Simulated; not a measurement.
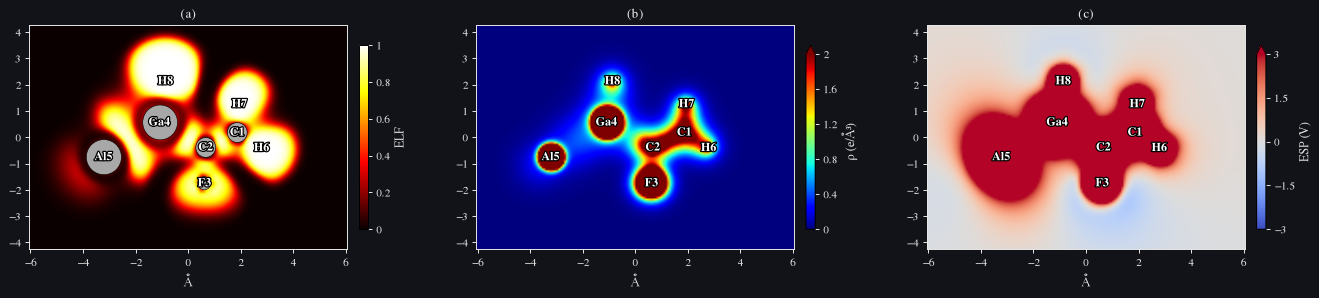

C2H5AlFGa (SMILES C=[C](F)[GaH][AlH2]). (a) electron localisation function; (b) total electron density; (c) molecular electrostatic potential on the plane of atoms C1, C2 and Ga4. Grey discs cover the atomic cores in the ELF map.

Geometry: PBE0-D4/def2-TZVP.

Theory: RKS PBE0-D4/def2-TZVPP.

The calculation's input:

```
crystal:
  periodic: [false, false, false]
  atoms:
    - {symbol: C, position_ang: [0.428215, -1.213558, 2.025553]}
    - {symbol: C, position_ang: [0.491693, -0.319005, 1.046193]}
    - {symbol: F, position_ang: [1.420895, 0.669856, 1.151947]}
    - {symbol: Ga, position_ang: [-0.651494, -0.283243, -0.569689]}
    - {symbol: Al, position_ang: [-0.333202, 1.538996, -2.272010]}
    - {symbol: H, position_ang: [1.086868, -1.172837, 2.888143]}
    - {symbol: H, position_ang: [-0.300727, -2.011154, 1.968156]}
    - {symbol: H, position_ang: [-1.682129, -1.477266, -0.581518]}
    - {symbol: H, position_ang: [-1.136492, 2.908843, -2.167864]}
    - {symbol: H, position_ang: [0.676353, 1.359339, -3.488912]}
basis:
  gaussian: {orbitals: def2-TZVPP}
hamiltonian: {xc: pbe0, dispersion: d4}
output: {orbitals: {seedname: orbitals}}
```

Command:

```sh
dft run in.yaml --threads 4 --pin off --events-out ev --progress --plain --max-ram 10444MiB
```

Q: Describe what can be read from this map.

A: Atoms in the plane: C, F, Ga, Al and H.
C–C (1.33 Å): the density is about 2.4 e/Å³ at the midpoint; the ELF peaks at about 0.95 between the atoms: a multiple bond.
C–F (1.36 Å): ρ at the midpoint is about 2.2 e/Å³, with its minimum of 1.7 e/Å³ about 0.5 Å from C; the ELF peaks at about 0.85 between the atoms; a polar covalent bond.
C–Ga (1.98 Å): the density is about 0.78 e/Å³ at the midpoint; the ELF peaks at about 0.95 in the valence shell of C, 0.7 Å from its nucleus, and is about 0.55 at the midpoint.
Al–Ga (2.51 Å): the density is about 0.44 e/Å³ at the midpoint, with its minimum of 0.4 e/Å³ about 0.9 Å from Al; the ELF peaks at about 0.95 between the atoms (a covalent bond).
C–H (1.08 Å): ρ at the midpoint is about 2 e/Å³; the ELF climbs to about 1 towards the hydrogen, as it does in any bond to H (an ordinary covalent bond to hydrogen).
The ELF also peaks beside F3, away from the bonds: lone-pair regions.
Outside the dense part of the molecule the potential is most negative (−0.9 V) near F3.

Timing: the PBE0-D4/def2-TZVPP single point behind this (10 atoms in its input) took 5.5 s (wall time) on 4 threads of Arm Neoverse V1. The host was shared with other jobs. The program was a development build.
